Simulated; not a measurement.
# States layer by layer in Na/Nb(110)

The density of states of Na/Nb(110), projected onto the atoms of each layer (RPBE, 6 × 6 k-points in the plane). Symbols along the top name the layers, the dashed line is the Fermi level. The brightest or darkest 1 % of values share one colour.

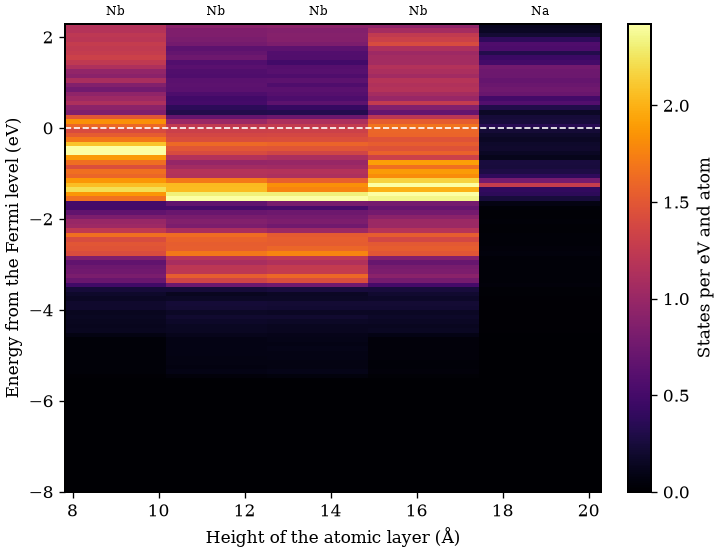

The filled Na states in this window gather around −1.1 eV: 79 % of them lie within 0.75 eV of it. Within 1 eV of the Fermi level the Nb layer at 9.0 Å has the most states, 1.49 per eV and atom, and the Na layer at 18.9 Å (one atom a cell, where full layers have four) the fewest, 0.33. There is one Na atom to 30.8 Å² of surface. Na sits on the upper face alone. The lower face is bare. Only some of the empty bands were computed, so the map stops below the last of them and may lack states near its top.

Cost of the run (relaxation of atoms and DOS, RPBE, NaNb16, 17 atoms, k-mesh 6×6×1, cutoff 420 eV): 11 min of wall time on 4 threads of Arm Neoverse N1, shared host.
